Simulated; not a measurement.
# 1T-HgBr2 bilayer (AB) in a perpendicular field, part 4 of 4

What dipole does a perpendicular field induce in the 1T-HgBr2 bilayer (AB), and does the gap follow? A positive field points along +c.

Plane-wave DFT, LDA, built-in PAW (the session's first sound run).

So far, gap on the k-mesh (eV): step 3 (atoms held, field 0) 1.76; step 7 (field 0.25 V/Å) 1.61; step 8 (field -0.25 V/Å) 1.61; step 10 (relaxing the atoms, k-mesh 12×12×1, field 0.1 V/Å) 1.74; step 11 (relaxing the atoms, k-mesh 12×12×1, field -0.1 V/Å) 1.74.

**13. With spin-orbit coupling, k-mesh 12×12×1**

This step: plane-wave DFT, PBE, fully relativistic PAW with spin-orbit coupling.

Heavy atoms split their bands by spin-orbit coupling, so this run uses fully relativistic files and two-component states.

File input.yaml:

```yaml
crystal:
  lattice:
    - [3.9765482592, 0.0, 0.0]
    - [-1.9882741296, 3.4437918118, 0.0]
    - [0.0, 0.0, 27.1716309667]
  atoms:
    - { symbol: Br, position: [0.6666666667, 0.3333333333, 0.3312278167] }
    - { symbol: Hg, position: [0.0, 0.0, 0.388604556] }
    - { symbol: Br, position: [0.3333333333, 0.6666666667, 0.4460840698] }
    - { symbol: Br, position: [0.0, 0.0, 0.5539159302] }
    - { symbol: Hg, position: [0.3333333333, 0.6666666667, 0.611395444] }
    - { symbol: Br, position: [0.6666666667, 0.3333333333, 0.6687721833] }
kpoints:
  mp_grid: { grid: [12, 12, 1] }
  band_path:
    path: [[0, 0, 0], [0.5, 0, 0], [0.33333333, 0.33333333, 0], [0, 0, 0]]
    npoints: 16
hamiltonian:
  xc: pbe
  pseudopotentials: { kind: paw_fr }
magnetization:
  noncollinear: true
  spin_orbit: true
scf:
  occupations: { method: fermi_dirac, width: 0.02585 }
  convergence: { dr2_threshold: 1.0e-09 }
efield:
  axis: 3
  dipole_correction: true
  ramp_position: 0.97
  ramp_width: 0.06
  amplitude: 0
output:
  write_potential: true
  write_density: true
  volumetric_format: npy
```

Run with:

```console
dft run input.yaml --threads 4 --pin off --max-ram 12288MiB --backend cpu --events-out ev --progress --plain --runs-dir out
```

Numbers of over 12 decimals in the logs are rounded to 6 here.

The program printed:

```text
[...]
non-collinear run that drives no moment, with spin-orbit: no starting moment large enough to seed its density (crystal.atoms[].spin), no starting occupations that ask for one, no magnetisation constraint and no magnetic field, so the semilocal B_xc is pinned to zero
Crystal: 6 atoms, lattice volume = 372.099 Å³
Basis set: ecut = 420 eV, 7339 PW (Γ)
Bands: 82, of which v1, the nominal top of the filled ones, is band 68 counted from 1 (67 counted from 0)
Symmetry: 6 space group operations + 6 with time reversal
k-points: 19 of 144 (time reversal used)
Projection manifold: j_resolved (fully-relativistic pseudo-atomic orbitals)
[...]
SCF iter   1: F=—  HF=-38845.501006 eV  |F-HF|=—  |Δ(HF+E_count)|=         —  Δρ=1.98e-2  dr2=3.37e0  dr2_m=0.00e0 (ungated)  ethr=3.10e-3  |M|=0.00e0 ∫|m|=0.00e0 μB  |m|>n=0.0e0 m-floor=0.0e0 τ_xc=0.0e0  β_m=0.30  p=0.000 e·Å  D=1.09e-13 V/Å  ΔV_dip=-0.00 eV  dr2_dipole=4.09e-8  V_vac-E_F(+/−)=5.30/5.30 eV  ⟨swp⟩=11.4  Hψ=8445  notcnv=0  defer=20
[...]
spin=Noncollinear: Resta preconditioning applied to the charge; magnetization (m_x, m_y, m_z) channels mix plain (no charge-response kernel on spin).
SCF iter   2: F=—  HF=-38844.806714 eV  |F-HF|=—  |Δ(HF+E_count)|=   6.94e-1  Δρ=1.12e-2  dr2=7.94e-1  dr2_m=0.00e0 (ungated)  ethr=3.10e-3  |M|=0.00e0 ∫|m|=0.00e0 μB  |m|>n=0.0e0 m-floor=0.0e0 τ_xc=0.0e0  β_m=0.45  p=0.000 e·Å  D=2.16e-5 V/Å  ΔV_dip=-0.00 eV  dr2_dipole=3.30e-8  V_vac-E_F(+/−)=5.52/5.52 eV  ⟨swp⟩=3.8  Hψ=2516  notcnv=0  defer=175
[...]
SCF iter  11: F=-38844.583796 eV  HF=-38844.583796 eV  |F-HF|=1.46e-11  |Δ(HF+E_count)|=  6.33e-10  Δρ=1.79e-7  dr2=2.01e-10  dr2_m=0.00e0 (ungated)  ethr=1.47e-12  |M|=0.00e0 ∫|m|=0.00e0 μB  |m|>n=0.0e0 m-floor=0.0e0 τ_xc=0.0e0  p=0.000 e·Å  D=6.08e-7 V/Å  ΔV_dip=-0.00 eV  dr2_dipole=2.79e-11  V_vac-E_F(+/−)=5.65/5.65 eV  ⟨swp⟩=16.6  Hψ=5673  notcnv=0
SCF 1 converged in 11 iterations: F = -38844.583796 eV  dr2 = 2.01e-10
[...]
SCF converged after 11 iterations
Magnetization: |M| = 0.0000 μB,  M = (+0.0000, +0.0000, +0.0000) μB
Absolute magnetization: 0.0000 μB (∫|m|)
  site 0: m = (+0.0000, +0.0000, +0.0000) μB, |m| = 0.0000 μB  (R = 1.14 Å)
  site 1: m = (+0.0000, +0.0000, +0.0000) μB, |m| = 0.0000 μB  (R = 1.14 Å)
  site 2: m = (+0.0000, +0.0000, +0.0000) μB, |m| = 0.0000 μB  (R = 1.15 Å)
  site 3: m = (+0.0000, +0.0000, +0.0000) μB, |m| = 0.0000 μB  (R = 1.15 Å)
  site 4: m = (+0.0000, +0.0000, +0.0000) μB, |m| = 0.0000 μB  (R = 1.14 Å)
  site 5: m = (+0.0000, +0.0000, +0.0000) μB, |m| = 0.0000 μB  (R = 1.14 Å)
Free energy (F): -38844.583796 eV
[...]
Internal energy: -38844.583796 eV  (E = F + TS)
E sigma→0 (E₀):  -38844.583796 eV
Fermi energy:    -0.103783 eV
Dipole field:    D = -0.000005 V/Å  (p = -0.000009 e·Å, saw-weighted, corrected)
Work function:   Φ+ = 5.6467 eV   Φ− = 5.6466 eV
[...]
--- Band table (eV; the first three rows and the last of 19) ---
  k-point 0: bands = [... 64 lower, -1.1325, -1.1325, -1.0375, -1.0375, 0.8218, 0.8218, 1.5703, 1.5703, ... 10 higher]
  k-point 1: bands = [... 64 lower, -1.2318, -1.2318, -1.1298, -1.1298, 1.0723, 1.0723, 1.6730, 1.6730, ... 10 higher]
  k-point 2: bands = [... 64 lower, -1.3208, -1.3208, -1.1955, -1.1955, 1.5375, 1.5375, 1.8165, 1.8165, ... 10 higher]
  k-point 18: bands = [... 64 lower, -1.6530, -1.6530, -1.5523, -1.5523, 1.8739, 1.8739, 1.8787, 1.8787, ... 10 higher]
```

Elapsed: 1.9 min, on 4 threads of Arm Neoverse V2, shared host; peak memory 2.7 GiB; 7.5 min of CPU time.

This step gave:

```
gap on the k-mesh                  : 1.859 eV
dipole along the normal            : -9.45e-6 e·Å
gap along the path                 : 1.859 eV
smallest direct gap along the path : 1.859 eV
ionisation energy, upper face      : 6.580 eV
electron affinity, upper face      : 4.721 eV
gap, the smaller of path and mesh  : 1.859 eV
```

The electronic bands at the labelled points (eV, zero at the Fermi level of the run, which the smearing sets inside the gap):

| point | band 65 | band 66 | band 67 | band 68 | band 69 | band 70 | band 71 | band 72 |
| --- | --- | --- | --- | --- | --- | --- | --- | --- |
| Γ | -1.03 | -1.03 | -0.93 | -0.93 | 0.93 | 0.93 | 1.67 | 1.67 |
| M | -1.27 | -1.27 | -1.04 | -1.04 | 1.20 | 1.20 | 1.62 | 1.62 |
| K | -1.55 | -1.55 | -1.45 | -1.45 | 1.98 | 1.98 | 1.98 | 1.98 |
| Γ | -1.03 | -1.03 | -0.93 | -0.93 | 0.93 | 0.93 | 1.67 | 1.67 |

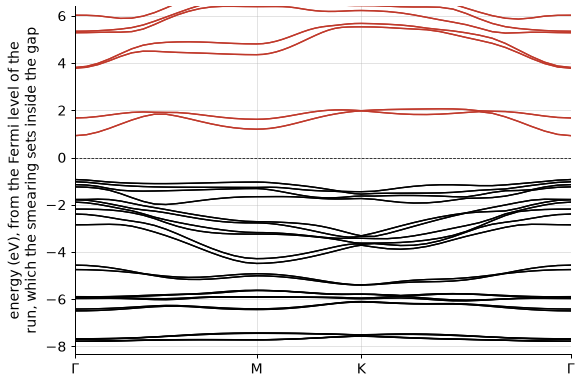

Electronic bands along the path; lines of filled and empty bands in two colours.

The gap is 1.86 eV, with the valence edge 6.58 eV and the conduction edge 4.72 eV under the upper vacuum level.

**14. With spin-orbit coupling, k-mesh 12×12×1, field -0.2 V/Å**

The same in a field along the normal.

Edit input.yaml of step 13 so:

```diff
@@ -14,5 +14,3 @@
   mp_grid: { grid: [12, 12, 1] }
-  band_path:
-    path: [[0, 0, 0], [0.5, 0, 0], [0.33333333, 0.33333333, 0], [0, 0, 0]]
-    npoints: 16
+  band_path: { path: [[0, 0, 0], [0.12, 0, 0]], npoints: 24 }
 hamiltonian:
@@ -31,3 +29,3 @@
   ramp_width: 0.06
-  amplitude: 0
+  amplitude: -0.2
 output:
```

The program printed:

```text
[...]
Crystal: 6 atoms, lattice volume = 372.099 Å³
Basis set: ecut = 420 eV, 7339 PW (Γ)
Bands: 82, of which v1, the nominal top of the filled ones, is band 68 counted from 1 (67 counted from 0)
Symmetry: 6 space group operations + 6 with time reversal
k-points: 19 of 144 (time reversal used)
[...]
k-point 1: bands = [... 64 lower, -1.2884, -1.2857, -1.0394, -1.0390, 1.0375, 1.0456, 1.6986, 1.7015, ... 10 higher]
  k-point 2: bands = [... 64 lower, -1.3979, -1.3930, -1.1151, -1.1127, 1.4770, 1.4863, 1.8672, 1.8709, ... 10 higher]
  k-point 18: bands = [... 64 lower, -1.6164, -1.5327, -1.5257, -1.4684, 1.7396, 1.7462, 2.0055, 2.0083, ... 10 higher]
[key lines of the parts left out:]
SCF converged after 11 iterations
Magnetization: |M| = 0.0000 μB,  M = (+0.0000, +0.0000, +0.0000) μB
Free energy (F): -38844.598175 eV
Fermi energy:    -0.071492 eV
Dipole field:    D = -0.069932 V/Å  (p = -0.143804 e·Å, saw-weighted, corrected)
```

Elapsed: 85 s, on 4 threads; peak memory 2.7 GiB; 5.6 min of CPU time.

This step gave:

```yaml
gap_on_the_k_mesh: 1.740 eV
dipole_along_the_normal: -0.1438 e·Å
gap_along_the_path: 1.740 eV
smallest_direct_gap_along_the_path: 1.740 eV
gap_the_smaller_of_path_and_mesh: 1.740 eV
```

The dipole is -0.144 e·Å, and the gap 1.740 eV.

**15. The same run with other settings: scf.mixing.preconditioner = "local_kerker"**

This step: plane-wave DFT, LDA, built-in PAW.

A run with a changed input: it repeats the earlier run at 0.03 V/Å with scf.mixing.preconditioner to local_kerker.

input.yaml, the sections that differ from step 14:

```yaml
kpoints:
  mp_grid: { grid: [18, 18, 1] }
  band_path:
    path: [[0, 0, 0], [0.5, 0, 0], [0.33333333, 0.33333333, 0], [0, 0, 0]]
    npoints: 16
hamiltonian:
  xc: lda
scf:
  occupations: { method: fermi_dirac, width: 0.02585 }
  convergence: { dr2_threshold: 1.0e-10 }
  mixing: { preconditioner: local_kerker }
efield:
  axis: 3
  dipole_correction: true
  ramp_position: 0.97
  ramp_width: 0.06
  amplitude: 0.03
# crystal, output: as in step 14
# magnetization: removed
```

The program printed:

```text
[...]
Crystal: 6 atoms, lattice volume = 372.099 Å³
Basis set: ecut = 420 eV, 7339 PW (Γ)
Bands: 41, of which v1, the nominal top of the filled ones, is band 34 counted from 1 (33 counted from 0)
Symmetry: 6 space group operations
k-points: 37 of 324 (time reversal used)
[...]
SCF iter   1: F=—  HF=-37823.592353 eV  |F-HF|=—  |Δ(HF+E_count)|=         —  Δρ=1.95e-2  dr2=3.32e0  ethr=3.10e-3  p=0.025 e·Å  D=1.22e-2 V/Å  ΔV_dip=-0.33 eV  dr2_dipole=6.80e-5  V_vac-E_F(+/−)=5.89/5.47 eV  ⟨swp⟩=13.5  Hψ=8660  notcnv=0
[...]
SCF iter  14: F=-37822.612821 eV  HF=-37822.612821 eV  |F-HF|=1.60e-10  |Δ(HF+E_count)|=   1.35e-9  Δρ=6.54e-8  dr2=6.49e-11  ethr=1.00e-12  p=0.022 e·Å  D=1.06e-2 V/Å  ΔV_dip=-0.29 eV  dr2_dipole=1.17e-11  V_vac-E_F(+/−)=6.22/5.76 eV  ⟨swp⟩=18.7  Hψ=5388  notcnv=0
[...]
SCF 1 converged in 14 iterations: F = -37822.612821 eV  dr2 = 6.49e-11
[...]
SCF converged after 14 iterations
Stability not checked: this state was not tested for a lower state beside it, because the mixer in use, unlike msr1, does not test its closes by its own steps (another_mixer; see scf.mixing.algorithm and scf.lower_state_search)
Free energy (F): -37822.612821 eV
[...]
Internal energy: -37822.612821 eV  (E = F + TS)
E sigma→0 (E₀):  -37822.612821 eV
Fermi energy:    -0.493624 eV
Dipole field:    D = 0.010560 V/Å  (p = 0.021716 e·Å, saw-weighted, corrected)
Work function:   not extracted (applied field tilts the vacuum); planar V_es + V_field profile in the machine report
[...]
--- Band table (eV; the first three rows and the last of 37) ---
  k-point 0: bands = [... 30 lower, -1.5088, -1.5088, -1.4031, -1.4031, 0.3544, 1.1508, 3.2913, 3.3361, ... 3 higher]
  k-point 1: bands = [... 30 lower, -1.6037, -1.5252, -1.5110, -1.4143, 0.4836, 1.2048, 3.4252, 3.4766, ... 3 higher]
  k-point 2: bands = [... 30 lower, -1.8377, -1.7365, -1.5663, -1.4417, 0.7897, 1.3249, 3.7606, 3.8415, ... 3 higher]
  k-point 36: bands = [... 30 lower, -2.1270, -2.0005, -1.9664, -1.8364, 1.4774, 1.5154, 5.1658, 5.4896, ... 3 higher]
```

The job ended after 24 s (4 threads; peak memory 0.97 GiB; 92 s of CPU time).

Numbers from this step:

```yaml
gap_on_the_k_mesh: 1.758 eV
dipole_along_the_normal: 0.02172 e·Å
gap_along_the_path: 1.758 eV
smallest_direct_gap_along_the_path: 1.758 eV
gap_the_smaller_of_path_and_mesh: 1.758 eV
```

Electronic bands along the path, in eV, zero at the Fermi level of the run, which the smearing sets inside the gap:

| point | band 31 | band 32 | band 33 | band 34 | band 35 | band 36 | band 37 | band 38 |
| --- | --- | --- | --- | --- | --- | --- | --- | --- |
| Γ | -1.02 | -1.02 | -0.91 | -0.91 | 0.85 | 1.64 | 3.78 | 3.83 |
| M | -1.54 | -1.22 | -1.06 | -1.00 | 1.16 | 1.61 | 4.35 | 4.84 |
| K | -1.63 | -1.51 | -1.47 | -1.34 | 1.97 | 2.01 | 5.66 | 5.98 |
| Γ | -1.02 | -1.02 | -0.91 | -0.91 | 0.85 | 1.64 | 3.78 | 3.83 |

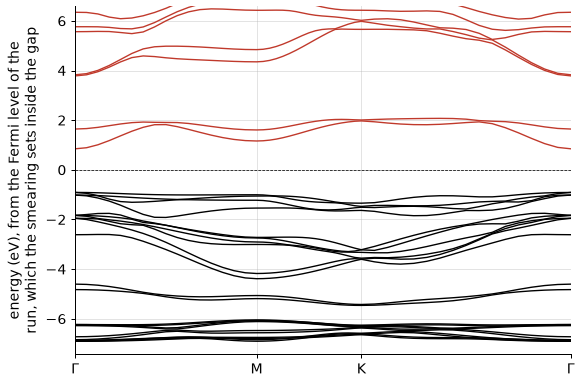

Electronic bands along the path; lines of filled and empty bands in two colours.

| quantity | this run | earlier run | difference |
| --- | --- | --- | --- |
| dipole along the normal (e·Å) | 0.02172 | 0.02172 | -7.7e-6 |
| gap along the path (eV) | 1.758 | 1.758 | 4.0e-6 |
| smallest direct gap along the path (eV) | 1.758 | 1.758 | 4.0e-6 |
| gap on the k-mesh (eV) | 1.758 | 1.758 | 3.3e-6 |

Nothing in the table moves by 0.01 in its unit (for the dipole 0.5 % and 5e-5 e·Å). The run took 14 SCF cycles against 12.

The path shows a direct gap of 1.76 eV (valence top at Γ, conduction bottom at Γ).

**16. The same run with other settings**

Another changed input: it repeats the earlier run at 0.03 V/Å with efield.ramp_width from 0.06 to 0.15 and efield.dipole_correction from true to false.

Edit input.yaml of step 15 so:

```diff
@@ -22,8 +22,7 @@
   convergence: { dr2_threshold: 1.0e-10 }
-  mixing: { preconditioner: local_kerker }
 efield:
   axis: 3
-  dipole_correction: true
+  dipole_correction: false
   ramp_position: 0.97
-  ramp_width: 0.06
+  ramp_width: 0.15
   amplitude: 0.03
```

The program printed:

```text
[...]
Crystal: 6 atoms, lattice volume = 372.099 Å³
Basis set: ecut = 420 eV, 7339 PW (Γ)
Bands: 41, of which v1, the nominal top of the filled ones, is band 34 counted from 1 (33 counted from 0)
Symmetry: 6 space group operations
k-points: 37 of 324 (time reversal used)
[...]
SCF iter   1: F=—  HF=-37822.618327 eV  |F-HF|=—  |Δ(HF+E_count)|=         —  Δρ=3.63e-3  dr2=3.78e-2  ethr=1.77e-3  p=-0.001 e·Å  V_vac-E_F(+/−)=6.44/5.76 eV  ⟨swp⟩=16.3  Hψ=9490  notcnv=0  defer=6
[...]
SCF iter  10: F=-37822.612998 eV  HF=-37822.612998 eV  |F-HF|=5.09e-11  |Δ(HF+E_count)|=  5.97e-10  Δρ=1.03e-7  dr2=6.02e-11  ethr=1.00e-12  p=0.034 e·Å  V_vac-E_F(+/−)=6.34/5.75 eV  ⟨swp⟩=15.4  Hψ=6145  notcnv=0
[...]
SCF 1 converged in 10 iterations: F = -37822.612998 eV  dr2 = 6.02e-11
[...]
SCF converged after 10 iterations
Free energy (F): -37822.612998 eV
[...]
Internal energy: -37822.612998 eV  (E = F + TS)
E sigma→0 (E₀):  -37822.612998 eV
Fermi energy:    -0.528754 eV
Dipole field:    D = 0.016305 V/Å  (p = 0.033530 e·Å, saw-weighted)
Work function:   not extracted (applied field tilts the vacuum); planar V_es + V_field profile in the machine report
[...]
--- Band table (eV; the first three rows and the last of 37) ---
  k-point 0: bands = [... 30 lower, -1.5501, -1.5501, -1.4352, -1.4352, 0.3170, 1.1147, 3.2450, 3.3089, ... 3 higher]
  k-point 1: bands = [... 30 lower, -1.6454, -1.5663, -1.5426, -1.4466, 0.4462, 1.1688, 3.3796, 3.4486, ... 3 higher]
  k-point 2: bands = [... 30 lower, -1.8777, -1.7695, -1.6069, -1.4745, 0.7520, 1.2891, 3.7174, 3.8110, ... 3 higher]
  k-point 36: bands = [... 30 lower, -2.1657, -2.0464, -1.9938, -1.8711, 1.4303, 1.4890, 5.1284, 5.4421, ... 3 higher]
```

It took 22 s on 4 threads; peak memory 0.98 GiB; 85 s of CPU time.

| quantity | this run | earlier run | difference |
| --- | --- | --- | --- |
| dipole along the normal (e·Å) | 0.03353 | 0.02172 | 0.012 |
| gap along the path (eV) | 1.752 | 1.758 | -0.0053 |
| smallest direct gap along the path (eV) | 1.752 | 1.758 | -0.0053 |
| gap on the k-mesh (eV) | 1.752 | 1.758 | -0.0053 |

With the dipole correction off, the periodic images add a field of their own to the typed one.

What moves beyond 0.01 in its unit (for the dipole 0.5 % and 5e-5 e·Å): dipole along the normal (+0.0118 e·Å).

These numbers are not those of the isolated slab.

**17. Outcome**

```
gap without field                             : 1.76 eV
ionisation energy, upper face                 : 6.92 eV
electron affinity, upper face                 : 5.15 eV
equivalent conductor thickness, atoms held    : 9.57 Å
equivalent conductor thickness, atoms relaxed : 10.0 Å
```

**Reading.** The induced dipole equals that of a perfect conductor 9.57 Å thick, while the outer atoms lie 9.17 Å apart; an out-of-plane ε follows only once a thickness t is chosen, by 1 − 1/ε = 9.57 Å / t. The gap goes from 1.76 eV to 1.61 eV at -0.25 V/Å. Letting the atoms follow the field adds 0.48 Å to the equivalent conductor thickness: the ionic part of the response. With the field reversed the gap is 1.61 eV at 0.25 V/Å. Semilocal functionals give gaps that are too small, and excitons are not included. The field series itself is without spin-orbit coupling.

[Logs are printed without paths, hosts, clocks, repeated set-up lines and the standing remarks that a program may print on its own settings, such as how far it seeks lower states.]

[Hosts, paths, dates, database ids (printed as entryN), source tags and the programs' standing remarks are cut or masked in the printed files.]

[Maps of the electrostatic potential energy from the program leave out the sawtooth potential of an applied field or a dipole correction, so their vacuum need not be flat; planar profiles and work functions include it.]
